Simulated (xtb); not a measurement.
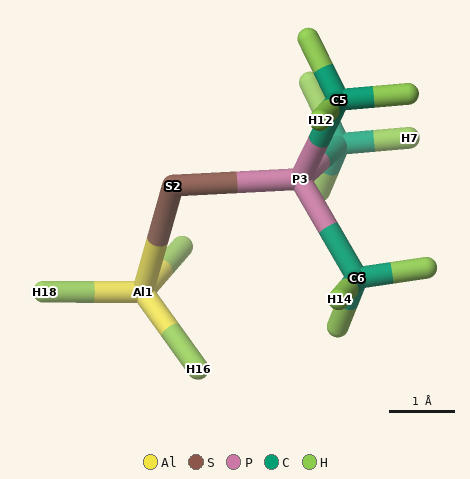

Figure 1. The structure (stick view, seen at a tilt; atoms are numbered from 1 in the order of the input). Sticks mark near contacts.

Frequency calculation of C3H12AlPS (part 1 of 2)

System: C3H12AlPS (Al(SPMe3)H3).
Method: GFN2-xTB (xtb 6.7.1).

The geometry was optimised with GFN2-xTB.

### The input (struc.tmol)
```
$coord
     -1.704495169890     -3.003738572354     -4.342685120696  al
     -1.839988533026     -3.179464204683      0.166314796228  s
     -0.007521109976     -0.000056691784      0.997284065010  p
     -1.509078591342      2.897895012114     -0.117522067690  c
      0.136532712504      0.277827534842      4.431313275941  c
      3.260609044474      0.143732569039     -0.095223299420  c
     -0.461905756642      4.547644816173      0.522131328234  h
     -3.437884252225      2.956382035671      0.598570749975  h
     -1.570003361600      2.838708789890     -2.175377125624  h
      1.117206084879      2.000671945403      4.976423673851  h
     -1.781973941000      0.292000480777      5.171783560615  h
      1.119813906931     -1.363739755097      5.184652595523  h
      3.254127283867      0.056294941253     -2.152927179264  h
      4.269458233367     -1.496474118091      0.631792135246  h
      4.162594221019      1.876309069141      0.546641076070  h
      1.254513585094     -2.924162205246     -4.765662519171  h
     -3.095220214047     -0.395746445019     -4.797145356408  h
     -3.166840834170     -5.524047407506     -4.780307896637  h
$end
```

### File input.inp
```
$hess
   sccacc=0.3
$end
```

Run on 1 thread of Intel Xeon @ 2.70GHz, 189 GiB of memory available, shared host.

Launched with:
```bash
xtb struc.tmol --input input.inp --hess > struc.out
```

### What the program printed
```
* xtb version 6.7.1
   ID    Z sym.   atoms
    1   13 al     1
    2   16 s      2
    3   15 p      3
    4    6 c      4-6
    5    1 h      7-18

           -------------------------------------------------
          |                Calculation Setup                |
           -------------------------------------------------

          program call               : xtb struc.tmol --input input.inp --hess
          coordinate file            : struc.tmol
          omp threads                :                     1

           -------------------------------------------------
          |                 G F N 2 - x T B                 |
           -------------------------------------------------

      * Hamiltonian:
        H0-scaling (s, p, d)           1.850000    2.230000    2.230000
        zeta-weighting                 0.500000
      * Dispersion:
        s8                             2.700000
        a1                             0.520000
        a2                             5.000000
        s9                             5.000000
      * Repulsion:
        kExp                           1.500000    1.000000
        rExp                           1.000000
      * Coulomb:
        alpha                          2.000000
        third order                    shell-resolved
        anisotropic                    true
        a3                             3.000000
        a5                             4.000000
        cn-shift                       1.200000
        cn-exp                         4.000000
        max-rad                        5.000000

          ...................................................
          :                      SETUP                      :
          :.................................................:
          :  # basis functions                  54          :
          :  # atomic orbitals                  51          :
          :  # shells                           27          :
          :  # electrons                        38          :
          :  max. iterations                   250          :
          :  Hamiltonian                  GFN2-xTB          :
          :  restarted?                      false          :
          :  GBSA solvation                  false          :
          :  PC potential                    false          :
          :  electronic temp.          300.0000000     K    :
          :  accuracy                    1.0000000          :
          :  -> integral cutoff          0.2500000E+02      :
          :  -> integral neglect         0.1000000E-07      :
          :  -> SCF convergence          0.1000000E-05 Eh   :
          :  -> wf. convergence          0.1000000E-03 e    :
          :  Broyden damping             0.4000000          :
          :  net charge                          0          :
          :  unpaired electrons                  0          :
          ...................................................

 iter      E             dE          RMSdq      gap      omega  full diag
   1    -19.5046953 -0.195047E+02  0.116E+01    4.61       0.0  T
   2    -19.6283111 -0.123616E+00  0.101E+01    5.25       1.0  T
   3    -19.6501132 -0.218021E-01  0.545E+00    5.14       1.0  T
   4    -19.6504571 -0.343917E-03  0.159E+00    4.18       1.0  T
   5    -19.6534585 -0.300145E-02  0.446E-01    4.45       1.0  T
   6    -19.6542020 -0.743437E-03  0.216E-01    4.54       1.0  T
   7    -19.6542535 -0.515255E-04  0.129E-01    4.60       1.0  T
   8    -19.6542713 -0.177710E-04  0.256E-02    4.61       1.0  T
   9    -19.6542722 -0.876643E-06  0.669E-03    4.60       3.5  T
  10    -19.6542723 -0.120394E-06  0.493E-03    4.60       4.8  T
  11    -19.6542723 -0.845621E-08  0.152E-03    4.60      15.5  T
  12    -19.6542723 -0.871488E-09  0.495E-04    4.60      47.6  T
  13    -19.6542723 -0.604459E-10  0.225E-04    4.60     104.7  T

   *** convergence criteria satisfied after 13 iterations ***

         #    Occupation            Energy/Eh            Energy/eV
      -------------------------------------------------------------
         1        2.0000           -0.7216259             -19.6364
       ...           ...                  ...                  ...
        13        2.0000           -0.4886222             -13.2961
        14        2.0000           -0.4818263             -13.1112
        15        2.0000           -0.4689988             -12.7621
        16        2.0000           -0.3876919             -10.5496
        17        2.0000           -0.3842235             -10.4553
        18        2.0000           -0.3772019             -10.2642
        19        2.0000           -0.3686426             -10.0313 (HOMO)
        20                         -0.1994819              -5.4282 (LUMO)
        21                         -0.1765931              -4.8053
        22                         -0.1663583              -4.5268
        23                         -0.1319577              -3.5908
        24                         -0.1256952              -3.4203
       ...                                ...                  ...
        51                          1.1672548              31.7626
      -------------------------------------------------------------
                  HL-Gap            0.1691606 Eh            4.6031 eV
             Fermi-level           -0.2840622 Eh           -7.7297 eV

 SCC (total)                   0 d,  0 h,  0 min,  0.016 sec
 SCC setup                      ...        0 min,  0.000 sec (  0.858%)
 Dispersion                     ...        0 min,  0.000 sec (  0.669%)
 classical contributions        ...        0 min,  0.000 sec (  0.231%)
 integral evaluation            ...        0 min,  0.002 sec ( 15.491%)
 iterations                     ...        0 min,  0.008 sec ( 49.157%)
 molecular gradient             ...        0 min,  0.005 sec ( 32.703%)
 printout                       ...        0 min,  0.000 sec (  0.832%)

         :::::::::::::::::::::::::::::::::::::::::::::::::::::
         ::                     SUMMARY                     ::
         :::::::::::::::::::::::::::::::::::::::::::::::::::::
         :: total energy             -19.432969434203 Eh    ::
         :: gradient norm              0.000050495132 Eh/a0 ::
         :: HOMO-LUMO gap              4.603095534757 eV    ::
         ::.................................................::
         :: SCC energy               -19.654202914089 Eh    ::
         :: -> isotropic ES            0.058505957187 Eh    ::
         :: -> anisotropic ES          0.002254636361 Eh    ::
         :: -> anisotropic XC          0.003547627233 Eh    ::
         :: -> dispersion             -0.016614257078 Eh    ::
         :: repulsion energy           0.221233479886 Eh    ::
         :: add. restraining           0.000000000000 Eh    ::
         :: total charge               0.000000000000 e     ::
         :::::::::::::::::::::::::::::::::::::::::::::::::::::

           -------------------------------------------------
          |                Numerical Hessian                |
           -------------------------------------------------
step length          :   0.00500
SCC accuracy         :   0.30000
Hessian scale factor :   1.00000
frozen atoms in %    :   0.00000    0
RMS gradient         :   0.00005
estimated CPU  time      0.02 min

writing file <hessian>.

 projected vibrational frequencies (cm⁻¹)
eigval :       -0.00    -0.00    -0.00    -0.00    -0.00     0.00
eigval :      -93.07   109.21   125.03   138.15   155.57   160.77
eigval :      182.54   191.31   231.83   241.46   241.57   319.83
eigval :      476.23   507.49   563.96   696.49   735.65   751.23
eigval :      754.15   754.40   762.26   774.38   824.71   825.02
eigval :      899.39   900.90   923.69  1299.91  1301.66  1307.61
eigval :     1389.58  1401.38  1408.00  1409.56  1415.05  1426.46
eigval :     1588.19  1607.50  1712.37  2986.30  2988.32  3000.62
eigval :     3001.20  3005.33  3008.59  3012.61  3016.02  3019.00
           -------------------------------------------------
          |                Property Printout                |
           -------------------------------------------------

    * Orbital Energies and Occupations

         #    Occupation            Energy/Eh            Energy/eV
      -------------------------------------------------------------
         1        2.0000           -0.7216257             -19.6364
       ...           ...                  ...                  ...
         7        2.0000           -0.5382514             -14.6466
         8        2.0000           -0.5371095             -14.6155
         9        2.0000           -0.5238246             -14.2540
        10        2.0000           -0.5212897             -14.1850
        11        2.0000           -0.5105810             -13.8936
        12        2.0000           -0.4889938             -13.3062
        13        2.0000           -0.4886216             -13.2961
        14        2.0000           -0.4818250             -13.1111
        15        2.0000           -0.4689983             -12.7621
        16        2.0000           -0.3876918             -10.5496
        17        2.0000           -0.3842232             -10.4552
        18        2.0000           -0.3772016             -10.2642
        19        2.0000           -0.3686428             -10.0313 (HOMO)
        20                         -0.1994816              -5.4282 (LUMO)
        21                         -0.1765924              -4.8053
        22                         -0.1663577              -4.5268
        23                         -0.1319576              -3.5907
        24                         -0.1256948              -3.4203
        25                         -0.1224080              -3.3309
        26                         -0.0787082              -2.1418
        27                         -0.0616997              -1.6789
        28                         -0.0417664              -1.1365
        29                         -0.0251047              -0.6831
        30                          0.0249372               0.6786
       ...                                ...                  ...
        51                          1.1672554              31.7626
      -------------------------------------------------------------
                  HL-Gap            0.1691612 Eh            4.6031 eV
             Fermi-level           -0.2840622 Eh           -7.7297 eV

     #   Z          covCN         q      C6AA      α(0)
     1  13 al       3.509     0.385    93.005    19.652
     2  16 s        1.737    -0.286   153.397    20.847
     3  15 p        3.792     0.116   155.176    22.377
     4   6 c        3.700    -0.115    22.880     6.840
     5   6 c        3.701    -0.119    22.947     6.850
     6   6 c        3.700    -0.115    22.879     6.840
     7   1 h        0.926     0.081     1.967     2.193
     8   1 h        0.927     0.091     1.865     2.136
     9   1 h        0.927     0.109     1.704     2.041
    10   1 h        0.926     0.079     1.991     2.206
    11   1 h        0.927     0.092     1.861     2.133
    12   1 h        0.927     0.092     1.862     2.134
    13   1 h        0.927     0.109     1.703     2.041
    14   1 h        0.927     0.091     1.865     2.135
    15   1 h        0.926     0.081     1.966     2.193
    16   1 h        0.872    -0.241    14.526     5.968
    17   1 h        0.872    -0.241    14.545     5.972
    18   1 h        0.879    -0.209    11.599     5.332

 Mol. C6AA /au·bohr⁶  :       5136.719712
 Mol. C8AA /au·bohr⁸  :     183641.847802
 Mol. α(0) /au        :        119.890882

Wiberg/Mayer (AO) data.
largest (>0.10) Wiberg bond orders for each atom

 ---------------------------------------------------------------------------
     #   Z sym  total        # sym  WBO       # sym  WBO       # sym  WBO
```
